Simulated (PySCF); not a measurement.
# Property calculation of CH₇N₂Si (charge −1)

System: CH₇N₂Si, charge −1, SMILES C[N-][SiH2]N.
Method: HF/6-31G*, RHF (PySCF 2.14.0).

The geometry comes from this level: GFN2-xTB.

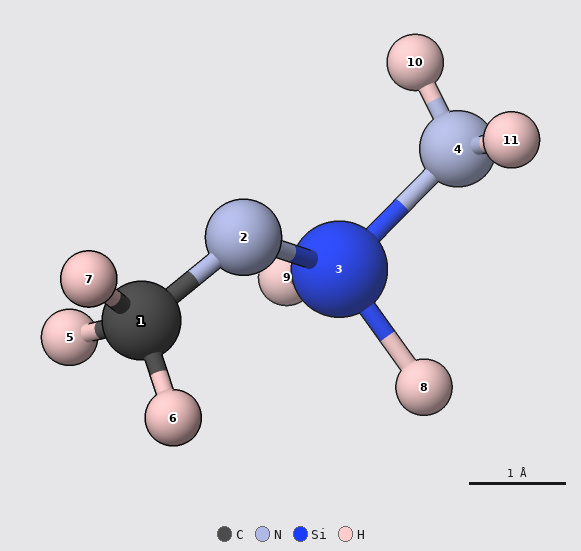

The structure as given in the input (ball-and-stick view, seen at a tilt; atoms are numbered from 1 in the order of the input). Bond lengths as drawn: C–H 1.10 to 1.11 Å, C–N 1.42 Å, H–N 1.01 Å, H–Si 1.51 Å and N–Si 1.65 to 1.77 Å.

The input (input.py):
```python
import numpy
from pyscf import gto, scf, lo

system = gto.M(
    atom=[
    ('C', (0.095110, 1.904030, 0.270150)),
    ('N', (0.561730, 0.605580, -0.072670)),
    ('Si', (-0.411970, -0.726500, 0.006090)),
    ('N', (0.436280, -2.208220, -0.477580)),
    ('H', (-0.769840, 2.252730, -0.334460)),
    ('H', (-0.229190, 2.004910, 1.328470)),
    ('H', (0.903620, 2.640740, 0.117350)),
    ('H', (-0.992210, -1.180710, 1.326870)),
    ('H', (-1.640060, -0.833060, -0.870040)),
    ('H', (0.806840, -2.103630, -1.412840)),
    ('H', (1.239680, -2.355860, 0.118670)),
],
    charge=-1,
    basis='6-31g*',
    max_memory=1860,
    spin=0,
    verbose=4,
)

mf = system.RHF()
mf.conv_tol = 1e-10
mf.kernel()
if not mf.converged:
    mf = mf.newton().run(mf.mo_coeff, mf.mo_occ)

e_final = mf.e_tot
print('E(%s) = %.9f' % ('HF', e_final))
mf.analyze()
quad = mf.quad_moment()
occ = mf.mo_coeff[:, mf.mo_occ > 0]
iaos = lo.vec_lowdin(lo.iao.iao(system, occ), mf.get_ovlp())
c = iaos.T @ mf.get_ovlp() @ occ
pop_iao, q_iao = scf.hf.mulliken_pop(lo.iao.reference_mol(system), (c * mf.mo_occ[mf.mo_occ > 0]) @ c.T, numpy.eye(c.shape[0]), verbose=0)
print('IAO charges', numpy.round(q_iao, 4))
```

Run on 1 thread of Arm Neoverse V1, 24 GiB of memory available, shared host.

Command:
```bash
OMP_NUM_THREADS=1 python input.py
```

What the program printed:
```
PySCF version 2.14.0

[INPUT] num. atoms = 11
[INPUT] num. electrons = 42
[INPUT] charge = -1
[INPUT] spin (= nelec alpha-beta = 2S) = 0
[INPUT] symmetry False subgroup None
[INPUT] Mole.unit = angstrom
[INPUT] Symbol           X                Y                Z      unit          X                Y                Z       unit  Magmom
[INPUT]  1 C      0.095110000000   1.904030000000   0.270150000000 AA    0.179731851707   3.598095232956   0.510509512551 Bohr   0.0
[INPUT]  2 N      0.561730000000   0.605580000000  -0.072670000000 AA    1.061515855952   1.144380346514  -0.137326397472 Bohr   0.0
[INPUT]  3 Si    -0.411970000000  -0.726500000000   0.006090000000 AA   -0.778510471537  -1.372886029497   0.011508432099 Bohr   0.0
[INPUT]  4 N      0.436280000000  -2.208220000000  -0.477580000000 AA    0.824449713625  -4.172931022787  -0.902495402570 Bohr   0.0
[INPUT]  5 H     -0.769840000000   2.252730000000  -0.334460000000 AA   -1.454786759735   4.257042732591  -0.632037799622 Bohr   0.0
[INPUT]  6 H     -0.229190000000   2.004910000000   1.328470000000 AA   -0.433106330489   3.788730804402   2.510444464701 Bohr   0.0
[INPUT]  7 H      0.903620000000   2.640740000000   0.117350000000 AA    1.707594320679   4.990275366184   0.221759360718 Bohr   0.0
[INPUT]  8 H     -0.992210000000  -1.180710000000   1.326870000000 AA   -1.875005158055  -2.231218532535   2.507420902902 Bohr   0.0
[INPUT]  9 H     -1.640060000000  -0.833060000000  -0.870040000000 AA   -3.099264227854  -1.574255245330  -1.644137317417 Bohr   0.0
[INPUT] 10 H      0.806840000000  -2.103630000000  -1.412840000000 AA    1.524706626344  -3.975284567419  -2.669880657831 Bohr   0.0
[INPUT] 11 H      1.239680000000  -2.355860000000   0.118670000000 AA    2.342655682101  -4.451930187818   0.224253799202 Bohr   0.0

nuclear repulsion = 168.803864408032
number of shells = 40
number of NR pGTOs = 160
number of NR cGTOs = 74
basis = 6-31g*
ecp = {}

******** <class 'pyscf.scf.hf.RHF'> ********
method = RHF
initial guess = minao
damping factor = 0
level_shift factor = 0
DIIS = <class 'pyscf.scf.diis.CDIIS'>
diis_start_cycle = 1
diis_space = 8
diis_damp = 0
SCF conv_tol = 1e-10
SCF conv_tol_grad = None
SCF max_cycles = 50
direct_scf = True
direct_scf_tol = 1e-13
Set gradient conv threshold to 1e-05
Initial guess from minao.
init E= -439.886843538786
  HOMO = -0.221699230144162  LUMO = 0.0947746559326674  gap/eV = 8.61169
cycle= 1 E= -439.637293343974  delta_E= 0.25  |g|= 0.57  |ddm|= 2.86
  HOMO = 0.0125444891502347  LUMO = 0.365831077095984  gap/eV = 9.61342
cycle= 2 E= -439.699160432754  delta_E= -0.0619  |g|= 0.343  |ddm|= 1.02
  HOMO = -0.0929236661865995  LUMO = 0.356386474615605  gap/eV = 12.22635
cycle= 3 E= -439.726537640177  delta_E= -0.0274  |g|= 0.0582  |ddm|= 0.407
  HOMO = -0.0883562307341745  LUMO = 0.355804472305697  gap/eV = 12.08623
cycle= 4 E= -439.727711833202  delta_E= -0.00117  |g|= 0.0142  |ddm|= 0.0941
  HOMO = -0.0891908103269126  LUMO = 0.356680455176662  gap/eV = 12.13278
cycle= 5 E= -439.727786735219  delta_E= -7.49e-05  |g|= 0.00464  |ddm|= 0.0225
  HOMO = -0.0884933101303917  LUMO = 0.356540424436618  gap/eV = 12.10998
cycle= 6 E= -439.727797364958  delta_E= -1.06e-05  |g|= 0.00132  |ddm|= 0.00949
  HOMO = -0.0885028596433894  LUMO = 0.356473367527279  gap/eV = 12.10842
cycle= 7 E= -439.727799031269  delta_E= -1.67e-06  |g|= 0.000433  |ddm|= 0.00481
  HOMO = -0.0884674319293688  LUMO = 0.35647879577526  gap/eV = 12.10760
cycle= 8 E= -439.72779921794  delta_E= -1.87e-07  |g|= 0.000148  |ddm|= 0.00175
  HOMO = -0.088455924053596  LUMO = 0.356476307434926  gap/eV = 12.10722
cycle= 9 E= -439.727799236091  delta_E= -1.82e-08  |g|= 4.05e-05  |ddm|= 0.000547
  HOMO = -0.0884526809501436  LUMO = 0.356473836285174  gap/eV = 12.10707
cycle= 10 E= -439.727799237425  delta_E= -1.33e-09  |g|= 1.18e-05  |ddm|= 0.000134
  HOMO = -0.0884480379978023  LUMO = 0.356474956625007  gap/eV = 12.10697
cycle= 11 E= -439.72779923755  delta_E= -1.25e-10  |g|= 3.41e-06  |ddm|= 4.36e-05
  HOMO = -0.0884482619113678  LUMO = 0.356474632207657  gap/eV = 12.10697
cycle= 12 E= -439.727799237558  delta_E= -7.96e-12  |g|= 1.34e-06  |ddm|= 1.06e-05
  HOMO = -0.0884477046695387  LUMO = 0.356474699051068  gap/eV = 12.10696
```

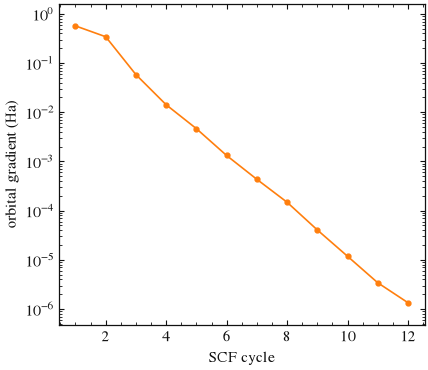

Convergence of the self-consistent field: orbital gradient against the SCF cycle. The residual falls at every step.

```
Extra cycle  E= -439.727799237562  delta_E= -4.21e-12  |g|= 8.23e-07  |ddm|= 3.37e-06
converged SCF energy = -439.727799237562
E(HF) = -439.727799238
**** SCF Summaries ****
Total Energy =                        -439.727799237561840
Nuclear Repulsion Energy =             168.803864408032155
One-electron Energy =                 -949.959256499676712
Two-electron Energy =                  341.427592854082718
Two-electron Coulomb Energy =          383.032119572545582
DFT Exchange-Correlation Energy =      -41.604526718462864
HOMO-LUMO gap [eV] =                    12.106955276587714
**** MO energy ****
MO #1   energy= -68.5445224003402  occ= 2
MO #2   energy= -15.3394295940551  occ= 2
MO #3   energy= -15.2398000825663  occ= 2
MO #4   energy= -11.0461910393835  occ= 2
MO #5   energy= -5.90014836898542  occ= 2
MO #6   energy= -4.00703937991944  occ= 2
MO #7   energy= -4.00660632306754  occ= 2
MO #8   energy= -4.00509944694681  occ= 2
MO #9   energy= -0.939621622967488 occ= 2
MO #10  energy= -0.88012921897724  occ= 2
MO #11  energy= -0.648475755354491 occ= 2
MO #12  energy= -0.476609795400262 occ= 2
MO #13  energy= -0.452414420299159 occ= 2
MO #14  energy= -0.380635214352615 occ= 2
MO #15  energy= -0.368975760689117 occ= 2
MO #16  energy= -0.32297154825535  occ= 2
MO #17  energy= -0.30530785441472  occ= 2
MO #18  energy= -0.253786633706254 occ= 2
MO #19  energy= -0.22000361775891  occ= 2
MO #20  energy= -0.125816332051331 occ= 2
MO #21  energy= -0.0884477046695387 occ= 2
MO #22  energy= 0.356474699051068  occ= 0
MO #23  energy= 0.391061268589939  occ= 0
MO #24  energy= 0.428685827628682  occ= 0
MO #25  energy= 0.442788699178703  occ= 0
MO #26  energy= 0.476593052940378  occ= 0
MO #27  energy= 0.483349336298425  occ= 0
MO #28  energy= 0.503971529359402  occ= 0
MO #29  energy= 0.540077141757981  occ= 0
MO #30  energy= 0.544520679106518  occ= 0
MO #31  energy= 0.565839111036017  occ= 0
MO #32  energy= 0.61891272112753   occ= 0
MO #33  energy= 0.636009752479099  occ= 0
MO #34  energy= 0.740472185773952  occ= 0
MO #35  energy= 0.823895674963716  occ= 0
MO #36  energy= 0.954617052362176  occ= 0
MO #37  energy= 0.957047697629767  occ= 0
MO #38  energy= 1.01228778324915   occ= 0
MO #39  energy= 1.04312448297724   occ= 0
MO #40  energy= 1.07922885201023   occ= 0
MO #41  energy= 1.10410796555951   occ= 0
MO #42  energy= 1.18451742739378   occ= 0
MO #43  energy= 1.19910027892505   occ= 0
MO #44  energy= 1.2762657819658    occ= 0
MO #45  energy= 1.30637861846636   occ= 0
MO #46  energy= 1.31721436677083   occ= 0
MO #47  energy= 1.36088098403447   occ= 0
MO #48  energy= 1.37245794505668   occ= 0
MO #49  energy= 1.39775571469273   occ= 0
MO #50  energy= 1.41515062308933   occ= 0
MO #51  energy= 1.4372830088101    occ= 0
MO #52  energy= 1.45349603736507   occ= 0
MO #53  energy= 1.49656744087068   occ= 0
MO #54  energy= 1.51563332221617   occ= 0
MO #55  energy= 1.6458550541953    occ= 0
MO #56  energy= 1.66751515964324   occ= 0
MO #57  energy= 1.67971549034662   occ= 0
MO #58  energy= 1.77245725504347   occ= 0
MO #59  energy= 1.95493195014859   occ= 0
MO #60  energy= 2.01568166257593   occ= 0
MO #61  energy= 2.17132229010967   occ= 0
MO #62  energy= 2.27914168227542   occ= 0
MO #63  energy= 2.2795874461848    occ= 0
MO #64  energy= 2.44222630925975   occ= 0
MO #65  energy= 2.54697676365874   occ= 0
MO #66  energy= 2.58629213778098   occ= 0
MO #67  energy= 2.6449762241059    occ= 0
MO #68  energy= 2.67754791553933   occ= 0
MO #69  energy= 2.88290451253595   occ= 0
MO #70  energy= 2.8989079881601    occ= 0
MO #71  energy= 2.97020969075483   occ= 0
MO #72  energy= 2.98049770499121   occ= 0
MO #73  energy= 3.1718907948434    occ= 0
MO #74  energy= 3.30072832169689   occ= 0
 ** Mulliken pop on meta-lowdin orthogonal AOs  **
 ** Mulliken pop  **
pop of  0 C 1s            1.99998
pop of  0 C 2s            0.99478
pop of  0 C 3s            0.00253
pop of  0 C 2px           1.03888
pop of  0 C 2py           0.99109
pop of  0 C 2pz           1.03935
pop of  0 C 3px           0.00493
pop of  0 C 3py           0.00350
pop of  0 C 3pz           0.00441
pop of  0 C 3dxy          0.00417
pop of  0 C 3dyz          0.00239
pop of  0 C 3dz^2         0.00296
pop of  0 C 3dxz          0.00196
pop of  0 C 3dx2-y2       0.00207
pop of  1 N 1s            1.99998
pop of  1 N 2s            1.44606
pop of  1 N 3s            0.00696
pop of  1 N 2px           1.59846
pop of  1 N 2py           1.15446
pop of  1 N 2pz           1.65590
pop of  1 N 3px           0.02332
pop of  1 N 3py           0.00254
pop of  1 N 3pz           0.03094
pop of  1 N 3dxy          0.00391
pop of  1 N 3dyz          0.00065
pop of  1 N 3dz^2         0.00192
pop of  1 N 3dxz          0.00169
pop of  1 N 3dx2-y2       0.00149
pop of  2 Si 1s           2.00000
pop of  2 Si 2s           1.99991
pop of  2 Si 3s           0.91646
pop of  2 Si 4s           0.01055
pop of  2 Si 2px          1.99999
pop of  2 Si 2py          1.99998
pop of  2 Si 2pz          1.99999
pop of  2 Si 3px          0.68410
pop of  2 Si 3py          0.57533
pop of  2 Si 3pz          0.79047
pop of  2 Si 4px          0.01454
pop of  2 Si 4py          0.01808
pop of  2 Si 4pz          0.01170
pop of  2 Si 3dxy         0.01456
pop of  2 Si 3dyz         0.01438
pop of  2 Si 3dz^2        0.00955
pop of  2 Si 3dxz         0.01851
pop of  2 Si 3dx2-y2      0.01776
pop of  3 N 1s            1.99998
pop of  3 N 2s            1.39839
pop of  3 N 3s            0.00390
pop of  3 N 2px           1.42792
pop of  3 N 2py           1.69502
pop of  3 N 2pz           1.19110
pop of  3 N 3px           0.00798
pop of  3 N 3py           0.02134
pop of  3 N 3pz           0.00138
pop of  3 N 3dxy          0.00158
pop of  3 N 3dyz          0.00079
pop of  3 N 3dz^2         0.00148
pop of  3 N 3dxz          0.00310
pop of  3 N 3dx2-y2       0.00245
pop of  4 H 1s            0.98832
pop of  4 H 2s            0.00585
pop of  5 H 1s            0.98785
pop of  5 H 2s            0.00583
pop of  6 H 1s            0.96604
pop of  6 H 2s            0.00531
pop of  7 H 1s            1.25531
pop of  7 H 2s            0.00534
pop of  8 H 1s            1.25497
pop of  8 H 2s            0.00532
pop of  9 H 1s            0.81331
pop of  9 H 2s            0.00973
pop of  10 H 1s           0.81356
pop of  10 H 2s           0.00970
 ** Mulliken atomic charges  **
charge of    0C =     -0.09300
charge of    1N =     -0.92828
charge of    2Si =      0.90413
charge of    3N =     -0.75641
charge of    4H =      0.00582
charge of    5H =      0.00632
charge of    6H =      0.02865
charge of    7H =     -0.26065
charge of    8H =     -0.26029
charge of    9H =      0.17696
charge of   10H =      0.17674

WARN: System has nonzero charge -1; the dipole moment is origin-dependent.
Location of origin: [0. 0. 0.]

Dipole moment(X, Y, Z, Debye):  0.30663,  0.80457,  0.06563
Traceless quadrupole moment (Debye*A):

IAO charges [-0.1654 -1.0168  1.1098 -0.8816  0.0308  0.0314  0.0589 -0.2984 -0.2981
  0.2149  0.2146]
```

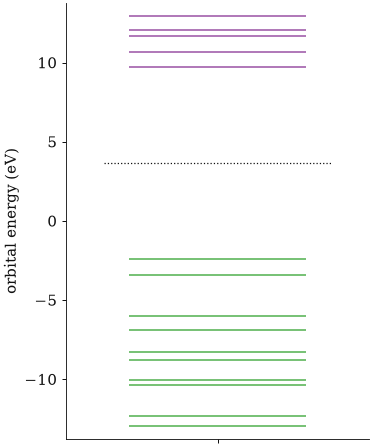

Orbital energies near the frontier; the dotted line parts filled from empty levels, and levels within 0.02 eV of each other stand side by side. Highest filled −2.41 eV, lowest empty 9.70 eV, 12.11 eV apart.

Key numbers:

- outcome: converged
- total energy: −439.727799 hartree
- basis functions: 74
- HOMO: −2.41 eV
- LUMO: 9.70 eV
- wall time: 1.8 s
- peak memory: 0.15 GiB
